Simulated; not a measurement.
# One crystal, many levels of theory: BO (GaSe-type monolayer), part 2 of 2

Aim: the gap of BO (GaSe-type monolayer) at several levels of theory on one structure, with the time that each takes.

Density functionals, hybrids and G0W0, plane waves, PAW. Known limits of the many-body steps: finite bands, screening cutoff and k mesh; no spin-orbit coupling in G0W0; screening cutoff under 40 eV in some runs; crude mesh.

So far. Step 5 (PBE0 on the 6×6×1 mesh): Over mesh and listed points the gap is 7.077 eV, from k = (0.111, 0.111, 0.000) to k = (0.500, 0.000, 0.000). The least direct gap found is 8.248 eV, at k = Γ. On the 6×6×1 mesh alone the same run gives 7.103 eV, so that mesh misses an edge of PBE0: 7.103 − 7.077 = +0.026 eV. PBE0 against HSE06: 7.077 − 6.293 = +0.784 eV, with the same mesh, files and cutoff, and both edges at the same k points. The program's warnings for this run: xc potential rough in thin density.

In doubt: masses and optical values from hybrid runs of this build are listed as unsure (step 7), which bears on the screening that GW takes from such a start.

## Step 7: G0W0@HSE06, 9×9×1 mesh, 134 empty bands, screening to 54 eV, PAW set soft_1 files

This step: G0W0 on HSE06, plane waves, PAW; PAW set soft_1.

The input, input.yaml:

```yaml
crystal:
  lattice:
    - [2.442226206, 0.0, 0.0]
    - [-1.221113103, 2.1150299362, 0.0]
    - [0.0, 0.0, 29.0]
  atoms:
    - { symbol: B, position: [0.3333333333, 0.6666666667, 0.5305535553] }
    - { symbol: B, position: [0.3333333333, 0.6666666667, 0.4694464447] }
    - { symbol: O, position: [0.6666666667, 0.3333333333, 0.5503965249] }
    - { symbol: O, position: [0.6666666667, 0.3333333333, 0.4496034751] }
  periodic: [true, true, false]
kpoints:
  mp_grid: { grid: [9, 9, 1] }
hamiltonian:
  xc: hse06
  pseudopotentials: { kind: paw, paw: { folder: soft_1 } }
scf:
  occupations: { method: fixed }
gw:
  n_empty_bands: 134
  ecut_chi: 54.0
  qp_bands: [v2, c2]
  qp_kpoints: band_edges
  screening: { model: contour_deformation }
```

Run with:

```bash
> dft run input.yaml --threads 4 --pin off --max-ram 17510MiB --backend cpu --events-out ev --progress --plain --runs-dir out
```

Numbers of over 12 decimals in the logs are rounded to 6 here.

The log of the run:

```text
[...]
Crystal: 4 atoms, lattice volume = 149.796 Å³
Basis set: ecut = 420 eV, 2839 PW (Γ)
Bands: 13, of which v1, the nominal top of the filled ones, is band 9 counted from 1 (8 counted from 0)
Symmetry: 12 space group operations
[...]
k-points: 12 of 81 (time reversal used)
[...]
1    10      0.0711    -0.8861    -0.9782    -2.2048  0.9566     0.4118     0.4115  root
     1    11      0.1486    -0.9492    -0.8663    -2.1384  0.9589     0.4718     0.4715  root
[...]
11     8    -11.3858   -27.3033     4.4431   -22.2905  0.8261   -11.9581   -11.9555  root
    11     9     -9.2709   -19.0097     2.4831   -15.8644  0.8431    -9.9363    -9.9332  root
    11    10     -1.2054    -8.7136    -3.1774   -13.4309  0.8665     0.3467     0.3346  root
    11    11      3.8259    -9.1660    -4.2492   -15.1299  0.8378     5.5931     5.5406  root
[key lines of the parts left out:]
Free energy (F): -1448.706866 eV
Fermi energy:    -7.694150 eV
```

It took 1.7 min on 4 threads of Arm Neoverse V2, shared host; peak memory 3.1 GiB.

Numbers from this step:

- bands summed: 143
- plane waves in the screening matrix: 161
- G0W0 gap over the corrected points: 8.206 eV
- k of the valence top: 0.1111, 0.1111, 0
- k of the conduction bottom: 0, 0, 0
- starting gap on the mesh: 6.379 eV
- Z at the valence top: 0.8488
- Z at the conduction bottom: 0.9568
- least direct G0W0 gap over the corrected points: 8.570 eV

Over all 12 irreducible mesh points the G0W0 gap is 8.206 eV, from k = (0.111, 0.111, 0.000) to k = Γ. The HSE06 gap of this run on the mesh is 6.379 eV. Other states bound it: the two that bound the G0W0 gap lie 7.358 eV apart in HSE06, so state for state the correction is 8.206 − 7.358 = +0.848 eV, while gap against gap it is 8.206 − 6.379 = +1.827 eV. G0W0@HSE06 against G0W0@PBE with 143 bands (a further run, in the table below): 8.206 − 7.758 = +0.448 eV, with the same mesh, files and cutoffs, and both edges at the same k points.

## Step 8: All levels together

Each gap is the least one over the points named; times are wall times on shared hosts, not benchmarks. A G0W0 time includes the run's own self-consistent start. Runs with listed points see these and the mesh alone, so an edge that moves elsewhere is missed. Rows marked * are further runs, not shown as steps, whose inputs differ from the G0W0 step on the same start in the columns given; solver thresholds can differ too. Symmetry makes (0.500, 0.000, 0.000) and (0.000, -0.500, 0.000) one point.

```tsv
level	mesh	files, cutoff	bands summed, screening	points	gap (eV)	valence top	conduction bottom	least direct gap (eV)	time
PBE	9×9×1	soft_1 PAW, 420 eV	-	mesh and path	4.789	(0.111, 0.111, 0.000)	(0.500, 0.000, 0.000)	5.934	2 s
r2SCAN	12×12×1	soft_1 PAW, 500 eV	-	mesh and listed points	5.330	(0.111, 0.111, 0.000)	(0.500, 0.000, 0.000)	6.586	3.6 s
HSE06	6×6×1	soft_1 PAW, 420 eV	-	mesh and listed points	6.293	(0.111, 0.111, 0.000)	(0.500, 0.000, 0.000)	7.568	18 s
PBE0	6×6×1	soft_1 PAW, 420 eV	-	mesh and listed points	7.077	(0.111, 0.111, 0.000)	(0.500, 0.000, 0.000)	8.248	18 s
G0W0@PBE*	9×9×1	soft_1 PAW, 420 eV	56, 27 eV	all 12 irreducible mesh points	7.817	(0.000, 0.222, 0.000)	Γ	8.195	13 s
G0W0@PBE*	9×9×1	soft_1 PAW, 420 eV	143, 54 eV	all 12 irreducible mesh points	7.758	(0.111, 0.111, 0.000)	Γ	8.142	34 s
G0W0@PBE	9×9×1	soft_1 PAW, 420 eV	299, 90 eV	all 12 irreducible mesh points	7.761	(0.111, 0.111, 0.000)	(0.000, 0.444, 0.000)	8.292	2.4 min
G0W0@PBE*	9×9×1	soft_1 PAW, 420 eV	542, 135 eV	all 12 irreducible mesh points	7.831	(0.111, 0.111, 0.000)	(0.000, 0.444, 0.000)	8.485	11 min
G0W0@PBE*	12×12×1	soft_1 PAW, 420 eV	143, 54 eV	all 19 irreducible mesh points	7.685	(0.083, 0.167, 0.000)	(0.000, -0.500, 0.000)	8.148	92 s
G0W0@PBE*	3×3×1	soft_1 PAW, 420 eV	143, 54 eV	all 3 irreducible mesh points	7.500	Γ	Γ	7.500	3.4 s
G0W0@HSE06	9×9×1	soft_1 PAW, 420 eV	143, 54 eV	all 12 irreducible mesh points	8.206	(0.111, 0.111, 0.000)	Γ	8.570	1.7 min
```

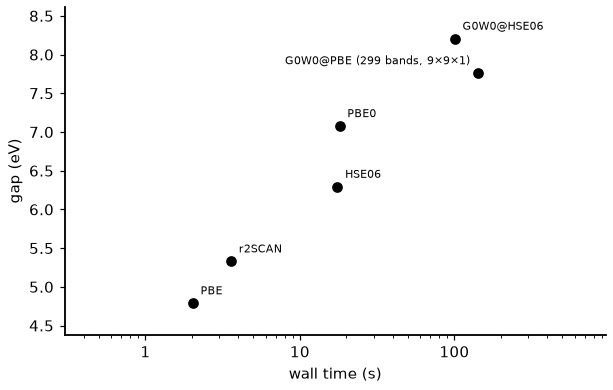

Gap against wall time for the runs shown as steps.

## Step 9: Results

```yaml
pbe_over_mesh_and_path: 4.789 eV
r2scan_over_mesh_and_listed_points: 5.330 eV
hse06_over_mesh_and_listed_points: 6.293 eV
pbe0_over_mesh_and_listed_points: 7.077 eV
g0w0_pbe_299_bands_9x9x1_over_all_12_irreducible_mesh_points: 7.761 eV
g0w0_hse06_over_all_12_irreducible_mesh_points: 8.206 eV
known_limits: finite bands, screening cutoff and k mesh; no spin-orbit coupling in G0W0; screening cutoff under 40 eV in some runs; crude mesh
```

**Reading.** The rows run from 4.789 eV (PBE) to 8.206 eV (G0W0@HSE06). They differ in mesh, plane-wave cutoff, bands and screening cutoff of G0W0 and the points over which the gap was sought as well as in level, so only pairs that share these are like for like. PBE0 against HSE06: 7.077 − 6.293 = +0.784 eV, with the same mesh, files and cutoff, and both edges at the same k points. G0W0@HSE06 against G0W0@PBE with 143 bands: 8.206 − 7.758 = +0.448 eV, with the same mesh, files and cutoffs, and both edges at the same k points. G0W0@PBE (299 bands, 9×9×1) moves the gap of its own start on the mesh by 7.761 − 4.859 = +2.902 eV, between the same two levels. Over mesh and path, PBE puts the conduction bottom at k = (0.500, 0.000, 0.000), where no G0W0 correction was computed. The G0W0 gap over the whole zone is therefore not known from this run; at its settings it can only be equal to or under the 7.761 eV found, and no correction is carried over from another point. For the start itself the gap is 4.789 eV over mesh and path and 4.859 eV on the mesh of the G0W0 run. G0W0@HSE06 moves the gap of its own start on the mesh by 8.206 − 6.379 = +1.827 eV, with other states at the edges (they lie 7.358 eV apart at the start). Over mesh and listed points, HSE06 puts the conduction bottom at k = (0.500, 0.000, 0.000), where no G0W0 correction was computed. The G0W0 gap over the whole zone is therefore not known from this run; at its settings it can only be equal to or under the 8.206 eV found, and no correction is carried over from another point. For the start itself the gap is 6.293 eV over mesh and listed points and 6.379 eV on the mesh of the G0W0 run, in runs that differ in mesh (6×6×1 and 9×9×1). For G0W0@PBE: from 56 bands and 27 eV to 542 bands and 135 eV the gap moves by 7.831 − 7.817 = +0.014 eV (rung by rung 7.817, 7.758, 7.761, 7.831 eV); bands and screening cutoff rise together, so their parts are not told apart. The states that bound the gap change along the series, so no limit is drawn and it is not known. The other G0W0 rows are shown at one basis each (143 bands), so their distance from the limit is not known here. With the 12×12×1 mesh in place of the 9×9×1 mesh and all else as in the G0W0@PBE row with 143 bands, the gap differs by 7.685 − 7.758 = −0.073 eV, and that of the start by 4.792 − 4.860 = −0.068 eV; an edge lies at another k point, so this need not be the shift of one pair of states. With the 3×3×1 mesh in place of the 9×9×1 mesh and all else as in the G0W0@PBE row with 143 bands, the gap differs by 7.500 − 7.758 = −0.258 eV, and that of the start by 5.265 − 4.860 = +0.405 eV; an edge lies at another k point, so this need not be the shift of one pair of states. The G0W0 runs are scalar-relativistic. G0W0 is shown with one set of atomic data (soft_1 PAW), so the error from the files is not known here. A screening cutoff under 40 eV is crude: G0W0@PBE with 56 bands at 27 eV. The 3×3×1 mesh is crude for this cell: the images of its supercell lie only 7 Å apart.

[Paths, hosts, dates, memory and timing lines, banners, echoed tables and standing remarks are left out of the program output.]

[Logs are printed without paths, hosts, clocks, repeated set-up lines and the standing remarks that a program may print on its own settings, such as how far it seeks lower states.]

[Runs of the session that timed out or met a known fault of the program may be left out.]

[Cells called generated may have been cut or substituted from an entry of the Crystallography Open Database or the Materials Project.]

[Hosts, paths, dates, database ids (printed as entryN), source tags and the programs' standing remarks are cut or masked in the printed files.]
